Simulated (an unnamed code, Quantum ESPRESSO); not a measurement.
# Mode couplings of W (Im-3m) in a second program, part 2 of 5

Each step names its level of theory.

So far. Step 2 (Relaxation): The largest force is now zero by symmetry and the largest stress component 0.0099 GPa. Step 3 (Second program, ground state): With these potentials, mesh and smearing the cell is at -2.1 GPa, so it is not at its own rest, or the cutoff leaves a Pulay stress. The relaxed cell has a = 3.185 Å (conventional setting).

## 4. Second program, linear response: Fermi–Dirac smearing of 0.1 eV

Level of this step: DFT PBE, scalar-relativistic, plane waves, GBRV ultrasoft pseudopotentials (Quantum ESPRESSO).

ph.x gives each mode's frequency and linewidth; λ of a mode follows from Gaussian double-delta sums over the k mesh, here at four widths.

File ph.in:

```
phonons and couplings
&INPUTPH
  prefix          = 'x'
  outdir          = './tmp'
  tr2_ph          = 1.0d-15
  fildyn          = 'x.dyn'
  fildvscf        = 'dvscf'
  ldisp           = .true.
  nq1             = 3
  nq2             = 3
  nq3             = 3
  electron_phonon = 'simple'
  el_ph_ngauss    = 0
  el_ph_sigma     = 0.00734986
  el_ph_nsigma    = 4
  alpha_mix(1)    = 0.5
  amass(1)        = 183.84
/
```

Launch:

```sh
> OMP_NUM_THREADS=1 mpirun -n 4 ph.x -nk 4 -in ph.in > ph.x.log
```

What it wrote:

```text
[banner, memory and clock lines left out]
Program PHONON v.7.5

     ./tmp/x.save/

     IMPORTANT: XC functional enforced from input :
     Exchange-correlation= PBE
                           (   1   4   3   4   0   0   0)
     Any further DFT definition will be discarded
     Please, verify this is what you really want

     G-vector sticks info

     negative rho (up, down):  6.811E-02 0.000E+00
     Reading collected, re-writing distributed wavefunctions in ./tmp/

     Dynamical matrices for ( 3, 3, 3)  uniform grid of q-points
     (   4 q-points):
       N         xq(1)         xq(2)         xq(3)
       1   0.000000000   0.000000000   0.000000000
       2   0.288675135   0.288675135   0.000000000
       3   0.577350269   0.288675135   0.288675135
       4  -0.000000000  -0.000000000   0.577350269

     Number and degeneracy of irreps per q-point
       N         xq(1)         xq(2)         xq(3)   N irreps
       1   0.000000000   0.000000000   0.000000000       1
        3
       2   0.288675135   0.288675135   0.000000000       3
     No degeneracy
       3   0.577350269   0.288675135   0.288675135       2
        1   2
       4  -0.000000000  -0.000000000   0.577350269       2
        1   2

     Saving dvscf to file. Distribute only q points, not irreducible representations.

     Calculation of q =    0.0000000   0.0000000   0.0000000

     phonons and couplings

     bravais-lattice index     =            0
     lattice parameter (alat)  =       5.2130  a.u.
     unit-cell volume          =     109.0512 (a.u.)^3
     number of atoms/cell      =            1
     number of atomic types    =            1
     kinetic-energy cut-off    =      45.0000  Ry
     charge density cut-off    =     360.0000  Ry
     convergence threshold     =      1.0E-15
     beta                      =       0.5000
     number of iterations used =            4
     Exchange-correlation= PBE
                           (   1   4   3   4   0   0   0)

     celldm(1)=    5.21296  celldm(2)=    0.00000  celldm(3)=    0.00000
     celldm(4)=    0.00000  celldm(5)=    0.00000  celldm(6)=    0.00000

     crystal axes: (cart. coord. in units of alat)
               a(1) = ( -0.5774  0.5774  0.5774 )
               a(2) = (  0.5774 -0.5774  0.5774 )
               a(3) = (  0.5774  0.5774 -0.5774 )

     reciprocal axes: (cart. coord. in units 2 pi/alat)
               b(1) = (  0.0000  0.8660  0.8660 )
               b(2) = (  0.8660  0.0000  0.8660 )
               b(3) = (  0.8660  0.8660  0.0000 )

     Atoms inside the unit cell:

     Cartesian axes

     site n.  atom      mass           positions (alat units)
        1  W     183.8400   tau(    1) = (    0.00000    0.00000    0.00000  )

     Computing dynamical matrix for
                    q = (   0.0000000   0.0000000   0.0000000 )

     49 Sym.Ops. (with q -> -q+G )

     G cutoff =  247.8055  (  12623 G-vectors)     FFT grid: ( 32, 32, 32)
     G cutoff =  123.9028  (   4417 G-vectors)  smooth grid: ( 24, 24, 24)

     number of k points=    72  Fermi-Dirac smearing, width (Ry)=  0.0073

     PseudoPot. # 1 for W  read from file:
     ./pseudo/W.upf
     Pseudo is Ultrasoft + core correction, Zval = 14.0
     Using radial grid of  923 points,  8 beta functions with:
                l(1) =   0
                l(2) =   0
                l(3) =   0
                l(4) =   1
                l(5) =   1
                l(6) =   2
                l(7) =   2
                l(8) =   3
     Q(r) pseudized with  6 coefficients,  rinner =    1.350   1.350   1.350
                                                       1.350   1.350   1.350
                                                       1.350

     Mode symmetry, O_h (m-3m)  point group:

     Atomic displacements:
     There are    1 irreducible representations

     Representation     1      3 modes -  To be done

     Alpha used in Ewald sum =   2.8000

     negative rho (up, down):  6.811E-02 0.000E+00

     Representation #   1 modes #   1   2   3

     Self-consistent Calculation

     Pert. #  1: Fermi energy shift (Ry) =    -6.7316E-28     2.6331E-36
     Pert. #  2: Fermi energy shift (Ry) =     6.6475E-28     5.6424E-36
     Pert. #  3: Fermi energy shift (Ry) =     1.7834E-27     3.8870E-36

      thresh= 1.000E-02 alpha_mix =  0.500 |ddv_scf|^2 =  2.622E-06

     Pert. #  1: Fermi energy shift (Ry) =     6.8999E-28    -1.7143E-39
     Pert. #  2: Fermi energy shift (Ry) =    -2.1878E-28     1.3469E-38
     Pert. #  3: Fermi energy shift (Ry) =     3.7190E-27     2.4643E-38

      thresh= 1.619E-04 alpha_mix =  0.500 |ddv_scf|^2 =  1.531E-07

     Pert. #  1: Fermi energy shift (Ry) =    -1.3463E-27     4.8979E-40
     Pert. #  2: Fermi energy shift (Ry) =     2.4234E-27    -2.4489E-40
     Pert. #  3: Fermi energy shift (Ry) =     3.1134E-28    -8.1427E-39

      thresh= 3.913E-05 alpha_mix =  0.500 |ddv_scf|^2 =  3.558E-09

     Pert. #  1: Fermi energy shift (Ry) =    -8.6165E-27     1.6837E-40
     Pert. #  2: Fermi energy shift (Ry) =    -2.0464E-26    -2.2959E-40
     Pert. #  3: Fermi energy shift (Ry) =    -8.1453E-27     1.3775E-40

      thresh= 5.965E-06 alpha_mix =  0.500 |ddv_scf|^2 =  1.612E-11

     Pert. #  1: Fermi energy shift (Ry) =    -1.5146E-28    -1.0523E-41
     Pert. #  2: Fermi energy shift (Ry) =     1.1780E-27    -1.5306E-41
     Pert. #  3: Fermi energy shift (Ry) =    -5.1539E-28     1.1121E-41

      thresh= 4.015E-07 alpha_mix =  0.500 |ddv_scf|^2 =  4.490E-13

     Pert. #  1: Fermi energy shift (Ry) =    -5.3853E-28     2.8699E-42
     Pert. #  2: Fermi energy shift (Ry) =     9.0877E-28    -3.1568E-41
     Pert. #  3: Fermi energy shift (Ry) =     3.8391E-28     1.8176E-41

      thresh= 6.700E-08 alpha_mix =  0.500 |ddv_scf|^2 =  4.995E-15

     Pert. #  1: Fermi energy shift (Ry) =     3.3658E-28     2.0089E-41
     Pert. #  2: Fermi energy shift (Ry) =    -1.7166E-27     4.3048E-41
     Pert. #  3: Fermi energy shift (Ry) =    -4.3650E-29     2.9655E-41

      thresh= 7.068E-09 alpha_mix =  0.500 |ddv_scf|^2 =  1.502E-17

     End of self-consistent calculation

     Convergence has been achieved

     Number of q in the star =    1
     List of q in the star:
          1   0.000000000   0.000000000   0.000000000

     Diagonalizing the dynamical matrix

     q = (    0.000000000   0.000000000   0.000000000 )

 **************************************************************************
     freq (    1) =       0.041819 [THz] =       1.394922 [cm-1]
     freq (    2) =       0.041819 [THz] =       1.394922 [cm-1]
     freq (    3) =       0.041819 [THz] =       1.394922 [cm-1]
[...]
number of atoms/cell      =            1
     number of atomic types    =            1
     number of electrons       =        14.00
     number of Kohn-Sham states=           14
     kinetic-energy cutoff     =      45.0000  Ry
     charge density cutoff     =     360.0000  Ry
     Exchange-correlation= PBE
                           (   1   4   3   4   0   0   0)

     celldm(1)=   5.212957  celldm(2)=   0.000000  celldm(3)=   0.000000
     celldm(4)=   0.000000  celldm(5)=   0.000000  celldm(6)=   0.000000

     crystal axes: (cart. coord. in units of alat)
               a(1) = (  -0.577350   0.577350   0.577350 )
               a(2) = (   0.577350  -0.577350   0.577350 )
               a(3) = (   0.577350   0.577350  -0.577350 )

     reciprocal axes: (cart. coord. in units 2 pi/alat)
               b(1) = (  0.000000  0.866025  0.866025 )
               b(2) = (  0.866025  0.000000  0.866025 )
               b(3) = (  0.866025  0.866025  0.000000 )

     PseudoPot. # 1 for W  read from file:
     ./pseudo/W.upf
     Pseudo is Ultrasoft + core correction, Zval = 14.0
     Using radial grid of  923 points,  8 beta functions with:
[...]
Q(r) pseudized with  6 coefficients,  rinner =    1.350   1.350   1.350
                                                       1.350   1.350   1.350
                                                       1.350

     atomic species   valence    mass     pseudopotential
     W                14.00   183.84000     W ( 1.00)

     48 Sym. Ops., with inversion, found

   Cartesian axes

     site n.     atom                  positions (alat units)
         1        W      tau(   1) = (   0.0000000   0.0000000   0.0000000  )

     number of k points=   588  Fermi-Dirac smearing, width (Ry)=  0.0073

     Number of k-points >= 100: set verbosity='high' to print them.

     Dense  grid:    12623 G-vectors     FFT dimensions: (  32,  32,  32)

     Smooth grid:     4417 G-vectors     FFT dimensions: (  24,  24,  24)

     The potential is recalculated from file :
     ./tmp/_ph0/x.q_4/x.save/charge-density

     negative rho (up, down):  6.811E-02 0.000E+00
     Starting wfcs are   13 atomic +    1 random wfcs

     Band Structure Calculation
     Davidson diagonalization with overlap

     ethr =  7.14E-11,  avg # of iterations = 12.9

     End of band structure calculation

     Number of k-points >= 100: set verbosity='high' to print the bands.

     the Fermi energy is    22.1030 ev

     Writing config to output data dir ./tmp/_ph0/x.q_4/x.save/ :
     XML data file

     phonons and couplings

     bravais-lattice index     =            0
     lattice parameter (alat)  =       5.2130  a.u.
     unit-cell volume          =     109.0512 (a.u.)^3
     number of atoms/cell      =            1
     number of atomic types    =            1
     kinetic-energy cut-off    =      45.0000  Ry
     charge density cut-off    =     360.0000  Ry
     convergence threshold     =      1.0E-15
     beta                      =       0.5000
     number of iterations used =            4
     Exchange-correlation= PBE
                           (   1   4   3   4   0   0   0)

     celldm(1)=    5.21296  celldm(2)=    0.00000  celldm(3)=    0.00000
     celldm(4)=    0.00000  celldm(5)=    0.00000  celldm(6)=    0.00000

     crystal axes: (cart. coord. in units of alat)
               a(1) = ( -0.5774  0.5774  0.5774 )
               a(2) = (  0.5774 -0.5774  0.5774 )
               a(3) = (  0.5774  0.5774 -0.5774 )

     reciprocal axes: (cart. coord. in units 2 pi/alat)
               b(1) = (  0.0000  0.8660  0.8660 )
               b(2) = (  0.8660  0.0000  0.8660 )
               b(3) = (  0.8660  0.8660  0.0000 )

     Atoms inside the unit cell:

     Cartesian axes

     site n.  atom      mass           positions (alat units)
        1  W     183.8400   tau(    1) = (    0.00000    0.00000    0.00000  )

     Computing dynamical matrix for
                    q = (  -0.0000000  -0.0000000   0.5773503 )

      8 Sym.Ops. (no q -> -q+G )

     G cutoff =  247.8055  (  12623 G-vectors)     FFT grid: ( 32, 32, 32)
     G cutoff =  123.9028  (   4417 G-vectors)  smooth grid: ( 24, 24, 24)

     number of k points=   588  Fermi-Dirac smearing, width (Ry)=  0.0073

     PseudoPot. # 1 for W  read from file:
     ./pseudo/W.upf
     Pseudo is Ultrasoft + core correction, Zval = 14.0
     Using radial grid of  923 points,  8 beta functions with:
                l(1) =   0
                l(2) =   0
                l(3) =   0
                l(4) =   1
                l(5) =   1
                l(6) =   2
                l(7) =   2
                l(8) =   3
     Q(r) pseudized with  6 coefficients,  rinner =    1.350   1.350   1.350
                                                       1.350   1.350   1.350
                                                       1.350

     Mode symmetry, C_4v (4mm)  point group:

     Atomic displacements:
     There are    2 irreducible representations

     Representation     1      1 modes -  To be done

     Representation     2      2 modes -  To be done

     Alpha used in Ewald sum =   2.8000

     negative rho (up, down):  6.811E-02 0.000E+00

     Representation #   1 mode #   1

     Self-consistent Calculation

[...]
End of self-consistent calculation

     Convergence has been achieved

     Representation #   2 modes #   2   3

     Self-consistent Calculation

      thresh= 1.000E-02 alpha_mix =  0.500 |ddv_scf|^2 =  2.822E-05

      thresh= 5.312E-04 alpha_mix =  0.500 |ddv_scf|^2 =  1.595E-07

      thresh= 3.994E-05 alpha_mix =  0.500 |ddv_scf|^2 =  2.078E-08

      thresh= 1.441E-05 alpha_mix =  0.500 |ddv_scf|^2 =  2.168E-10

      thresh= 1.472E-06 alpha_mix =  0.500 |ddv_scf|^2 =  3.067E-12

      thresh= 1.751E-07 alpha_mix =  0.500 |ddv_scf|^2 =  1.008E-13

      thresh= 3.175E-08 alpha_mix =  0.500 |ddv_scf|^2 =  9.652E-15

      thresh= 9.824E-09 alpha_mix =  0.500 |ddv_scf|^2 =  8.407E-17

     End of self-consistent calculation

     Convergence has been achieved

     Number of q in the star =    6
     List of q in the star:
          1   0.000000000   0.000000000   0.577350269
          2   0.577350269   0.000000000   0.000000000
          3  -0.577350269  -0.000000000  -0.000000000
          4  -0.000000000   0.577350269  -0.000000000
          5   0.000000000  -0.577350269   0.000000000
          6  -0.000000000  -0.000000000  -0.577350269

     Diagonalizing the dynamical matrix

     q = (   -0.000000000  -0.000000000   0.577350269 )

 **************************************************************************
     freq (    1) =       4.411824 [THz] =     147.162606 [cm-1]
     freq (    2) =       4.411824 [THz] =     147.162606 [cm-1]
     freq (    3) =       6.312376 [THz] =     210.558194 [cm-1]
 **************************************************************************

     Mode symmetry, C_4v (4mm)  point group:

     freq (   1-   2) =        147.2  [cm-1]   --> E    G_5 D_5
     freq (   3-   3) =        210.6  [cm-1]   --> A_1  G_1 D_1

     Gaussian Broadening:   0.007 Ry, ngauss=   0
     DOS =  3.876395 states/spin/Ry/Unit Cell at Ef= 22.083556 eV
     double delta at Ef = 84.473118
[...]
Gaussian Broadening:   0.015 Ry, ngauss=   0
     DOS =  3.340945 states/spin/Ry/Unit Cell at Ef= 22.100042 eV
     double delta at Ef = 41.583006
[...]
lambda(    2)=  0.5691   gamma=   35.34 GHz
     lambda(    3)=  0.2478   gamma=   31.51 GHz

     Gaussian Broadening:   0.022 Ry, ngauss=   0
     DOS =  3.235424 states/spin/Ry/Unit Cell at Ef= 22.108457 eV
     double delta at Ef = 30.880691
     lambda(    1)=  0.4340   gamma=   26.10 GHz
     lambda(    2)=  0.4340   gamma=   26.10 GHz
     lambda(    3)=  0.1838   gamma=   22.63 GHz

     Gaussian Broadening:   0.029 Ry, ngauss=   0
     DOS =  3.229548 states/spin/Ry/Unit Cell at Ef= 22.113058 eV
     double delta at Ef = 28.551077
     lambda(    1)=  0.3955   gamma=   23.74 GHz
     lambda(    2)=  0.3955   gamma=   23.74 GHz
     lambda(    3)=  0.1716   gamma=   21.09 GHz
```

Hardware: 4 MPI ranks of Intel Xeon Platinum 8559C (Emerald Rapids), shared host.

Numbers from this step:

```yaml
highest_frequency_solved_or_plainly_interpolated: 210.6 cm⁻¹
omega_log_against_width: 20.29, 20.23, 19.89, 19.63 meV, at widths 0.1 to 0.4 eV
```

As ph.x prints them, no sum rule imposed; at the zone centre the sum is no linewidth. Double-delta sums:

| q1 | q2 | q3 | star | mode | omega (meV) | lambda_q, sigma 0.1 eV | lambda_q, sigma 0.2 eV | lambda_q, sigma 0.3 eV | lambda_q, sigma 0.4 eV | half width at sigma 0.2 (meV) |
| --- | --- | --- | --- | --- | --- | --- | --- | --- | --- | --- |
| 0 | 0 | 0 | 1 | 1 | 0.1729 | 0 | 0 | 0 | 0 | 0 |
| 0 | 0 | 0 | 1 | 2 | 0.1729 | 0 | 0 | 0 | 0 | 0 |
| 0 | 0 | 0 | 1 | 3 | 0.1729 | 0 | 0 | 0 | 0 | 0 |
| 0 | 0 | 0.3333 | 12 | 1 | 15.22 | 0.0253 | 0.0317 | 0.0423 | 0.0523 | 0.005666 |
| 0 | 0 | 0.3333 | 12 | 2 | 15.26 | 0.0049 | 0.0226 | 0.0429 | 0.0585 | 0.004053 |
| 0 | 0 | 0.3333 | 12 | 3 | 23.43 | 0.4581 | 0.2745 | 0.1787 | 0.1358 | 0.1162 |
| 0 | 0.3333 | 0.3333 | 8 | 1 | 20.13 | 0 | 0.003 | 0.0149 | 0.0318 | 9.10e-4 |
| 0 | 0.3333 | 0.3333 | 8 | 2 | 23.23 | 0 | 0.0119 | 0.0275 | 0.0362 | 0.004963 |
| 0 | 0.3333 | 0.3333 | 8 | 3 | 23.23 | 0 | 0.0119 | 0.0275 | 0.0362 | 0.004963 |
| 0.3333 | 0.3333 | -0.3333 | 6 | 1 | 18.25 | 1.04 | 0.5691 | 0.434 | 0.3955 | 0.1462 |
| 0.3333 | 0.3333 | -0.3333 | 6 | 2 | 18.25 | 1.04 | 0.5691 | 0.434 | 0.3955 | 0.1462 |
| 0.3333 | 0.3333 | -0.3333 | 6 | 3 | 26.11 | 0.4194 | 0.2478 | 0.1838 | 0.1716 | 0.1303 |

Mean over the q mesh without its centre; few wavevectors enter, so none of the widths can be taken as converged. Table of coupling constant λ, lambda by Gaussian width:

| Gaussian width (eV) | coupling constant λ, lambda |
| --- | --- |
| 0.100 | 0.802 |
| 0.200 | 0.480 |
| 0.300 | 0.386 |
| 0.400 | 0.368 |

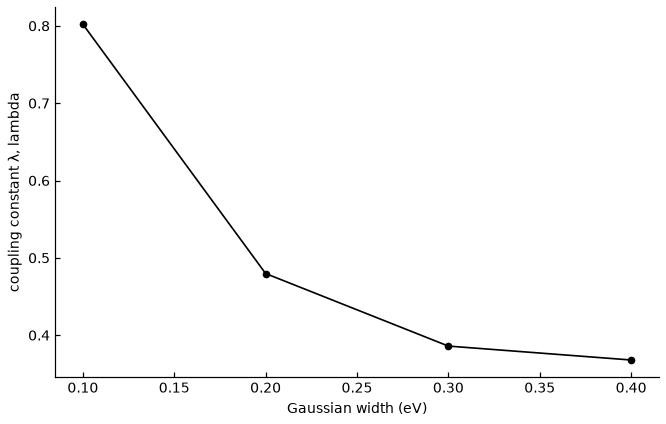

Coupling constant λ, lambda, plotted against Gaussian width.

λ runs from 0.802 at 0.1 eV to 0.368 at 0.4 eV.

[end of part 2 of 5]

[Logs are printed without paths, hosts, clocks, repeated set-up lines and the standing remarks that a program may print on its own settings, such as how far it seeks lower states.]

[Hosts, paths, dates, database ids (printed as entryN), source tags and the programs' standing remarks are cut or masked in the printed files.]
